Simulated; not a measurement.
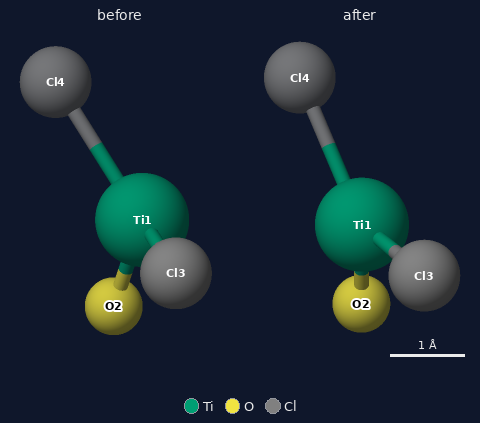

The structure of TiOCl$_{2}$ before (left) and after (right) a relaxation, at one scale.

A ball-and-stick model, seen from a free direction.

It is one of the separated products of a reaction.

Theory: RKS PBE0-D4/def2-TZVP.

The input:
```yaml
crystal:
  periodic: [false, false, false]
  atoms:
    - {symbol: Ti, position_ang: [0.282472, 0.447869, 0.382125]}
    - {symbol: O, position_ang: [1.537603, -0.470172, 0.035327]}
    - {symbol: Cl, position_ang: [0.335596, 2.434222, -0.612299]}
    - {symbol: Cl, position_ang: [-0.403091, 0.253132, 2.486736]}
basis:
  gaussian: {orbitals: def2-TZVP}
hamiltonian: {xc: pbe0, dispersion: d4}
relax: {f_tol: 0.005, max_steps: 200}
```

Command:
```bash
dft run in.yaml --threads 8 --pin off --events-out ev --progress --plain --max-ram 19148MiB
```

Q: Describe what moved and what it gained.

A: The atom that moves furthest after the best rigid fit is Ti1 (0.30 Å). Largest moves by element: Ti 0.30 Å, Cl 0.12 Å, O 0.11 Å. Near-neighbour distances that change, for instance: Ti1–O2 1.593 → 1.581 Å. Bond angles that change, for instance: Cl3–Ti1–Cl4 120.6° → 128.5°, O2–Ti1–Cl4 113.5° → 115.7°, O2–Ti1–Cl3 113.5° → 115.7°. After 8 geometry steps the energy has fallen by 2.83 kJ/mol. Largest force component: 0.61 eV/Å at the start, 0.00015 eV/Å at the end. The forces were under the threshold at step 5 (counted from 0), but the run went on from there.

Run time: the PBE0-D4/def2-TZVP relaxation behind this (4 atoms in its input) needed 18 s on 8 threads of Arm Neoverse V1. The host was shared with other jobs. The program was a development build.
